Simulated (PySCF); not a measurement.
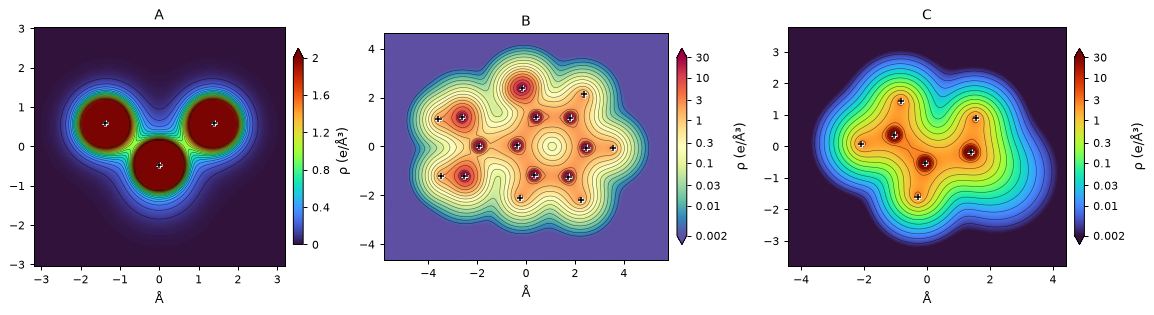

The electron density of 3 systems, each on a plane through atoms (crosses mark nuclei in the plane).

These are results of DFT single point, gas phase, functional wB97X (PySCF), not measurements.

System 1: C₆H₆BFO₂ (SMILES OB(O)c1ccccc1F), the molecular plane. Geometry: PBE0-D3(BJ)/ma-def2-SVP.

```xyz
16

O     2.4449   -1.3264    0.2977
B     1.9256   -0.0867    0.0291
O     2.6944    1.0141   -0.2007
C     0.3619    0.0194   -0.0038
C    -0.4108   -1.1331    0.2263
C    -1.8020   -1.1067    0.2122
C    -2.4652    0.0960   -0.0364
C    -1.7371    1.2595   -0.2690
C    -0.3475    1.2000   -0.2488
F     0.3127    2.3373   -0.4769
H     3.4030   -1.3884    0.3143
H     3.6446    0.8777   -0.1641
H     0.1134   -2.0715    0.4208
H    -2.3706   -2.0209    0.3946
H    -3.5573    0.1317   -0.0500
H    -2.2256    2.2153   -0.4663
```

System 2: C₃H₅Cl (allyl chloride), the plane of atoms C1, C2 and H7. Geometry: PBE0-D3(BJ)/ma-def2-SVP.

```csv
atom,x (Å),y (Å),z (Å)
C,1.3938,-0.3249,0.0076
C,0.3182,0.4620,-0.0641
C,-1.0762,-0.0500,-0.1263
Cl,-2.0461,0.5173,1.2858
H,2.4035,0.0925,0.0315
H,1.3046,-1.4154,0.0437
H,0.4345,1.5517,-0.0863
H,-1.6071,0.3203,-1.0148
H,-1.1106,-1.1473,-0.1177
```

System 3: F₂GeH₂ (difluorogermane), the plane of atoms F1, Ge2 and F3. Geometry: PBE0-D3(BJ)/ma-def2-SVP.

```yaml
atoms:
  - { symbol: F, position_ang: [-1.2614, 1.0969, -0.0268] }
  - { symbol: Ge, position_ang: [-0.0112, -0.1160, 0.0003] }
  - { symbol: F, position_ang: [1.4839, 0.7714, -0.1073] }
  - { symbol: H, position_ang: [-0.0497, -0.7871, 1.3706] }
  - { symbol: H, position_ang: [-0.1458, -0.9481, -1.2724] }
```

Match each panel to its system.

Panel A is system 3, F₂GeH₂: the plane holds F and Ge. Ge–F (1.74 Å): the density is about 0.97 e/Å³ at the midpoint. Panel B is system 1, C₆H₆BFO₂: the plane holds O, B, C, F and H. C–F (1.33 Å): ρ is about 2.3 e/Å³ halfway. Panel C is system 2, C₃H₅Cl: the plane holds C and H. C–C (1.33 Å): ρ at the midpoint is about 2.4 e/Å³.

Timing: 3 timed runs behind this (inputs of 5 to 16 atoms) needed 5.2 to 22 s of wall time each, on one thread of Arm Neoverse V1. The hosts were shared with other jobs, which can slow a run.
